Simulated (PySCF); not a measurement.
# AlH3O (AlH2(OH)): CISD/STO-3G

What is the vertical singlet–triplet gap of AlH3O (AlH2(OH)) at CISD/STO-3G? The job is set up through a Python script.

The calculation is run with PySCF 2.14.0.

14 further runs of the same task are left out: 2 that didn't finish, 12 set aside as unsound or not needed.

## 1. The molecule

The species is AlH3O (5 atoms), meant as a singlet with charge 0. SMILES: `[H][Al]([H])[OH]`. The shape comes from GFN2-xTB, which is rough for such elements, and wasn't checked as a minimum.

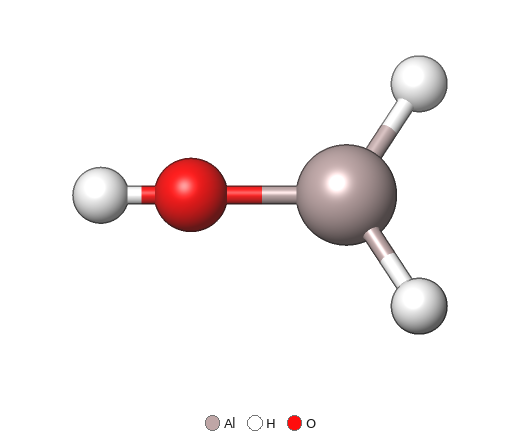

Viewed from a chosen angle; aluminium light grey, hydrogen white, oxygen red.

## 2. A single-point energy at CISD/STO-3G

The input, input.py:

```python
from pyscf import gto, ci

mol = gto.M(
    atom='''
Al       0.271770       0.451120      -0.109270
H        1.798980       0.417230      -0.221380
H       -0.481020       1.769010      -0.311810
O       -0.555450      -0.920030       0.226660
H       -1.034280      -1.717330       0.415800
''',
    max_memory=1860,
    verbose=3,
    basis='sto-3g',
    charge=0,
)

hf = mol.RHF()
hf.conv_tol = 1e-10
hf.kernel()
if not hf.converged:
    hf = hf.newton().run(hf.mo_coeff, hf.mo_occ)

cisd = ci.CISD(hf, frozen=6)
cisd.kernel()
energy = cisd.e_tot
print(f'total energy: {energy:.8f} hartree')
```

The run is started by

```bash
$ OMP_NUM_THREADS=1 python input.py
```

The log of the run:

```text
converged SCF energy = -314.583250939829
E(RCISD) = -314.6610789968383  E_corr = -0.07782805700912299
total energy: -314.66107900 hartree
```

Run time: 0.74 s. Hardware: 1 thread of Arm Neoverse V1, shared host; peak memory 0.12 GiB.

## 3. The triplet, same level

The input, input.py:

```python
from pyscf import gto, scf, ci

mol = gto.M(
    atom='''
Al     0.271770     0.451120    -0.109270
H      1.798980     0.417230    -0.221380
H     -0.481020     1.769010    -0.311810
O     -0.555450    -0.920030     0.226660
H     -1.034280    -1.717330     0.415800
''',
    basis='sto-3g',
    verbose=4,
    max_memory=1860,
    spin=2,
)

calc0 = scf.UHF(mol)
calc0.conv_tol = 1e-10
calc0.kernel()
if not calc0.converged:
    calc0 = calc0.newton().run(calc0.mo_coeff, calc0.mo_occ)

cisd = ci.CISD(calc0, frozen=6)
cisd.kernel()
e_tot = cisd.e_tot
print('E = %.10f Eh' % e_tot)
```

The run is started by

```bash
$ OMP_NUM_THREADS=1 python input.py
```

The log of the run:

```text
PySCF version 2.14.0

[INPUT] num. atoms = 5
[INPUT] num. electrons = 24
[INPUT] charge = 0
[INPUT] spin (= nelec alpha-beta = 2S) = 2
[INPUT] symmetry False subgroup None
[INPUT] Mole.unit = angstrom
[INPUT] Symbol           X                Y                Z      unit          X                Y                Z       unit  Magmom
[INPUT]  1 Al     0.271770000000   0.451120000000  -0.109270000000 AA    0.513570868873   0.852493249314  -0.206490373631 Bohr   0.0
[INPUT]  2 H      1.798980000000   0.417230000000  -0.221380000000 AA    3.399579503570   0.788450430952  -0.418347569456 Bohr   0.0
[INPUT]  3 H     -0.481020000000   1.769010000000  -0.311810000000 AA   -0.908996060438   3.342944411617  -0.589235502901 Bohr   0.0
[INPUT]  4 O     -0.555450000000  -0.920030000000   0.226660000000 AA   -1.049648375890  -1.738604726384   0.428325323394 Bohr   0.0
[INPUT]  5 H     -1.034280000000  -1.717330000000   0.415800000000 AA   -1.954505936115  -3.245283365499   0.785748122594 Bohr   0.0

nuclear repulsion = 53.3196485801787
number of shells = 11
number of NR pGTOs = 51
number of NR cGTOs = 17
basis = sto-3g
ecp = {}

******** <class 'pyscf.scf.uhf.UHF'> ********
method = UHF
initial guess = minao
damping factor = 0
level_shift factor = 0
DIIS = <class 'pyscf.scf.diis.CDIIS'>
diis_start_cycle = 1
diis_space = 8
diis_damp = 0
SCF conv_tol = 1e-10
SCF conv_tol_grad = None
SCF max_cycles = 50
direct_scf = True
direct_scf_tol = 1e-13
number electrons alpha = 13  beta = 11
Set gradient conv threshold to 1e-05
init E= -314.271350734932
[... the frontier-level lines of each cycle are left out ...]


[... 4 lines left out ...]
[... 5 lines left out ...]
[... 71 lines left out ...]
SCF not converged.
SCF energy = -314.210436563079 after 50 cycles  <S^2> = 2.0255906  2S+1 = 3.0170122
[... 1 line left out ...]
******** <class 'pyscf.soscf.newton_ah.SecondOrderUHF'> ********
method = SecondOrderUHF
initial guess = minao
damping factor = 0
level_shift factor = 0
DIIS = <class 'pyscf.scf.diis.CDIIS'>
diis_start_cycle = 1
diis_space = 8
diis_damp = 0
SCF conv_tol = 1e-10
SCF conv_tol_grad = None
SCF max_cycles = 50
direct_scf = True
direct_scf_tol = 1e-13
number electrons alpha = 13  beta = 11
******** <class 'pyscf.scf.uhf.UHF'> Newton solver flags ********
SCF tol = 1e-10
conv_tol_grad = None
max. SCF cycles = 50
direct_scf = True
direct_scf_tol = 1e-13
max_cycle_inner = 12
max_stepsize = 0.05
ah_start_tol = 1e+09
ah_level_shift = 0
ah_conv_tol = 1e-12
ah_lindep = 1e-14
ah_start_cycle = 1
ah_max_cycle = 40
ah_grad_trust_region = 2.5
kf_interval = 4
kf_trust_region = 5
canonicalization = True
Set conv_tol_grad to 1e-05
Initial guess E= -314.210436563079  |g|= 0.0266658
macro= 0  E= -314.263891888516  delta_E= -0.0534553  |g|= 0.0559161  3 KF 20 JK
macro= 1  E= -314.288335175267  delta_E= -0.0244433  |g|= 0.0416103  3 KF 13 JK
macro= 2  E= -314.290514685753  delta_E= -0.00217951  |g|= 0.00564625  3 KF 12 JK
macro= 3  E= -314.290522362538  delta_E= -7.67679e-06  |g|= 1.69341e-05  3 KF 17 JK
macro= 4  E= -314.290522362539  delta_E= -3.41061e-13  |g|= 1.60899e-06  1 KF 2 JK
Canonicalize SCF orbitals
macro X = 5  E=-314.290522362539  |g|= 1.60899e-06  total 14 KF 70 JK
converged SCF energy = -314.290522362539  <S^2> = 2.0135284  2S+1 = 3.0090054

******** <class 'pyscf.ci.ucisd.UCISD'> ********
CISD nocc = (np.int64(7), np.int64(5)), nmo = (11, 11)
frozen orbitals 6
max_cycle = 50
direct = 0
conv_tol = 1e-09
max_cycle = 50
max_space = 12
lindep = 0
nroots = 1
Init t2, MP2 energy = -0.0453554532951217
UCISD converged
E(UCISD) = -314.3589688254663  E_corr = -0.06844646292759066
E = -314.3589688255 Eh
```

Wall time 1.1 s (1 thread of Arm Neoverse V1, shared host); peak memory 0.12 GiB.

## 4. What came out

Level: CISD/STO-3G, 6 core orbitals frozen.

| quantity | value |
| --- | --- |
| singlet: total energy | -314.66108 Eh |
| singlet: dipole moment (Hartree–Fock density) | 0.69 D |
| singlet: HOMO energy (Hartree–Fock orbitals) | -7.65 eV |
| singlet: LUMO energy (Hartree–Fock orbitals) | 10.01 eV |
| singlet: HOMO–LUMO gap (Hartree–Fock orbitals) | 17.66 eV |
| singlet: correlation energy (6 core orbitals frozen) | -77.8 mEh |
| triplet: total energy | -314.35897 Eh |
| triplet: dipole moment (Hartree–Fock density) | 2.27 D |
| triplet: correlation energy (6 core orbitals frozen) | -68.4 mEh |
| triplet: ⟨S²⟩ of the reference determinant | 2.014 |
| vertical energy of the triplet above the singlet | 8.221 eV |

At this shape the triplet lies 8.22 eV (793 kJ/mol) above the singlet. In a minimal basis such a difference can be off by several eV, whatever the method. Mulliken charges (triplet) of the mean-field density run from -0.32 on H3 to +0.72 on Al1; they depend strongly on the basis.
